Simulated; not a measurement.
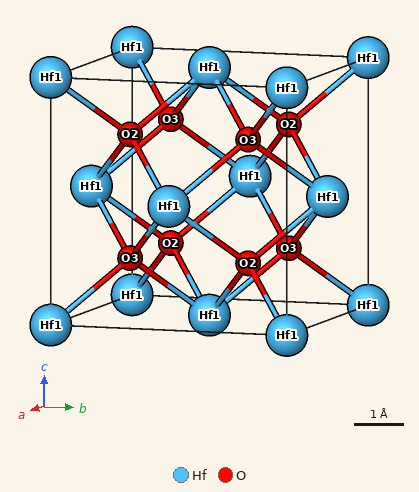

Figure 1. The structure (ball-and-stick view of the cell 4 times as large as that of the calculation, set on its symmetry axes, seen slightly off an axis; atoms are numbered from 1 in the order of the input). An atom can appear more than once, as a periodic image.

HfO2: single-point calculation

The run: single-point calculation of HfO2 (Fm-3m, 3 atoms in the cell). Method and program: DFT, PBE, plane waves, PAW, Ueff = 40 eV on Hf d, no spin polarisation.

The structure was built on a prototype by a generator; it need not be a known phase. Some settings of this run were made unusual or wrong on purpose. Figures and captions count atoms from 1; the log counts them from 0 in places.

Input
```yaml
crystal:
  lattice:
    - [0.0, 2.5575019374, 2.5575019374]
    - [2.5575019374, 0.0, 2.5575019374]
    - [2.5575019374, 2.5575019374, 0.0]
  atoms:
    - { symbol: Hf, position: [0.0, 0.0, 0.0] }
    - { symbol: O, position: [0.25, 0.25, 0.25] }
    - { symbol: O, position: [0.75, 0.75, 0.75] }
basis:
  ecutwfc: 420
  ecutrho_ratio: 4
kpoints:
  mp_grid: { grid: [8, 8, 8] }
hamiltonian:
  xc: pbe
  hubbard: { sites: [{ species: Hf, l: d, u_eff: 40.0 }] }
scf:
  occupations: { method: gaussian, width: 0.05 }
  max_iter: 50
output:
  forces: true
  stress: true
```

Launch command:
```bash
dft run input.yaml --threads 4 --pin off --max-ram 8192MiB --backend cpu --events-out ev --progress --plain --runs-dir out
```

The program's output
```
Hf: projections on atomic orbitals take those of the free atom [Kr 4d10] 4f14 5s2 5p6 5d2 6s2, of charge +0.00 (hamiltonian.pseudopotentials.projection_atoms); the dataset's partial waves leave at most 4.9e-5 of an orbital's norm unspanned inside its sphere
O: projections on atomic orbitals take those of the free atom [He] 2s2 2p4, of charge +0.00 (hamiltonian.pseudopotentials.projection_atoms); the dataset's partial waves leave at most 1.9e-8 of an orbital's norm unspanned inside its sphere
Engine: dft, aarch64-unknown-linux-gnu
Pseudopotentials: kind: paw
Pseudopotential: Hf, paw, valence charge 26, recommended cutoff 420 eV (normal), Hf.paw
Pseudopotential: O, paw, valence charge 6, recommended cutoff 420 eV (normal), O.paw
Functional definition: PBE
  parameter kappa = 0.804
  parameter beta = 0.06672455060314922
  exchange = pbe_x(kappa = kappa, mu = beta*pi^2/3)
  correlation = pbe_c(beta = beta)
Crystal: 3 atoms, lattice volume = 33.456 Å³
Basis set: ecut = 420 eV, 645 PW (Γ), exchange–correlation on 50×50×50 points (8 copies of the dense FFT grid, shifted against one another)
Bands: 23, of which v1, the nominal top of the filled ones, is band 19 counted from 1 (18 counted from 0)
Symmetry: 48 space group operations
Space group: Fm-3m (ITA 225), of the structure as read, at distance tolerance 3.2e-5 Å
k-points: 29 of 512
Non-local potential: Hf, projectors of the file, l = 0: 3, l = 1: 2, l = 2: 2, l = 3: 3
Non-local potential: O, projectors of the file, l = 0: 2, l = 1: 2, l = 2: 1
PAW form: soft (Blöchl's): semilocal exchange-correlation on the pseudo side does not see the compensation charge
PAW one-centre angular grid: Hf, 590 points (default); XC on 64 Gauss nodes
PAW one-centre angular grid: O, 110 points (default); XC on 64 Gauss nodes
Initial density: superposition of atomic densities (chi_scale 0.1, normalization cell, long waves kept (reshape's long-wave potential 0.00 eV rms))
Initial wavefunctions: pseudopotential atomic-orbital guess
Functional: x = pbe(κ = 0.804, μ = 0.2195149727645171), c = pbe(β = 0.06672455060314922)
SCF iter   1: F=—  HF=-16838.770680 eV  |F-HF|=—  |Δ(HF+E_count)|=         —  Δρ=1.43e-1  dr2=6.35e0  ethr=3.10e-3  ⟨swp⟩=4.8  Hψ=2484  notcnv=0
preconditioner: auto → none  [insulator: Δε(μ)=5.460 eV  Ē_g=25.897 eV  σ=0.050 eV  W_gap=1.00  n_scr=14 (ndim 8)  ℏωp=38.5 eV  f_vac=0.002  D(μ)=0.00/eV (n_scr^D=0)  ε∞_Penn≈3.2]
SCF iter   2: F=—  HF=-16839.600158 eV  |F-HF|=—  |Δ(HF+E_count)|=   8.29e-1  Δρ=6.59e-2  dr2=5.14e-1  ethr=3.10e-3  ⟨swp⟩=3.3  Hψ=1692  notcnv=0
SCF iter   3: F=—  HF=-16840.309510 eV  |F-HF|=—  |Δ(HF+E_count)|=   7.09e-1  Δρ=2.13e-2  dr2=1.27e-1  ethr=1.35e-3  ⟨swp⟩=3.2  Hψ=1419  notcnv=0
SCF iter   4: F=—  HF=-16840.636398 eV  |F-HF|=—  |Δ(HF+E_count)|=   3.27e-1  Δρ=2.64e-3  dr2=1.29e-3  ethr=3.34e-4  ⟨swp⟩=4.0  Hψ=1703  notcnv=0
SCF iter   5: F=—  HF=-16840.633689 eV  |F-HF|=—  |Δ(HF+E_count)|=   2.71e-3  Δρ=2.09e-3  dr2=6.18e-4  ethr=3.39e-6  ⟨swp⟩=3.5  Hψ=1875  notcnv=0
SCF iter   6: F=—  HF=-16840.635126 eV  |F-HF|=—  |Δ(HF+E_count)|=   1.44e-3  Δρ=2.62e-4  dr2=1.97e-5  ethr=1.63e-6  ⟨swp⟩=3.1  Hψ=1451  notcnv=0
SCF iter   7: F=—  HF=-16840.635148 eV  |F-HF|=—  |Δ(HF+E_count)|=   2.16e-5  Δρ=3.66e-5  dr2=2.30e-7  ethr=5.17e-8  ⟨swp⟩=3.9  Hψ=1586  notcnv=0
SCF iter   8: F=-16840.635149 eV  HF=-16840.635149 eV  |F-HF|=1.08e-8  |Δ(HF+E_count)|=   4.82e-7  Δρ=5.05e-6  dr2=4.85e-9  ethr=2.63e-10  ⟨swp⟩=7.0  Hψ=3285  notcnv=0
SCF 1 converged in 8 iterations: F = -16840.635149 eV  dr2 = 4.85e-9
  greatest PAW one-centre occupation: 1.000 electrons in one spin orbital (limit 2), on the Hf atom at site 0 (counted from 0), in its partial waves of l = 0
SCF converged after 8 iterations
Free energy (F): -16840.635149 eV
Harris-Foulkes:  -16840.635149 eV  (|F-HF|=1.08e-8)
Internal energy: -16840.635149 eV  (E = F + TS)
E sigma→0 (E₀):  -16840.635149 eV
Fermi energy:    20.063147 eV
--- Per-component energies (eV) ---
  E_band       = 28.857229
  E_kinetic    = 787.187584
  E_local      = -5792.956774  (includes V_loc(G=0)·N_el)
  E_nonlocal   = -1145.028347
  E_hartree    = 2638.167758
  E_xc         = -451.196651
  E_vxc        = -458.593933  (∫ρ·V_xc dr)
  E_hubbard    = 10.111838  (on-site DFT+U / exact-exchange correction)
  E_vhub       = 9.344045  (the Hubbard potential's part of the band-sum identity)
  E_paw        = -7244.822882  (= ΣΔE_a)
  E_vpaw       = 1352.560608  (= ΣTr[D̂ρ^β])
  E_aug_tail   = 0.005212  (compensation charges beyond the density's cutoff)
  E_ewald      = -5642.102885
  E_smearing   = -0.000000  (= −TS)
  E_closure    = -0.000000  (closes the sum)
  Σ components = -16840.635149   (vs F -16840.635149, Δ=0.00e0)
--- Forces (eV/Å), atoms counted from 1 ---
  atom   1  Hf     0.00000000    -0.00000000     0.00000000
  atom   2  O      0.00000000     0.00000000    -0.00000000
  atom   3  O      0.00000000     0.00000000     0.00000000
  max |Σ_I F_I| component: 1.85e-17 eV/Å
--- Stress (GPa, compression-positive) ---
       91.520896       0.000000       0.000000
       -0.000000      91.520896      -0.000000
       -0.000000       0.000000      91.520896
  P = ⅓ Tr σ = 91.5209 GPa (915.209 kbar)
Occupation matrices written to [file]
```

Outcome

```tsv
quantity	value
outcome	converged
space group (tolerance 0.01 Å)	Fm-3m (225)
electrons treated	38
free energy	−16840.6351 eV
Fermi energy	20.063 eV
pressure	91.52 GPa
largest force (length of the vector)	under 0.001 eV/Å
hardware	4 threads of Arm Neoverse V2, 24 GiB of memory available, shared host
wall time	0.83 s (CPU time 2.7 s)
peak memory	0.32 GiB
```

The input was spoiled on purpose: an enormous or negative U (`hamiltonian.hubbard`). Such a U drives the occupations to unphysical values. The run converged all the same; its numbers are those of the faulty input and shouldn't be used.
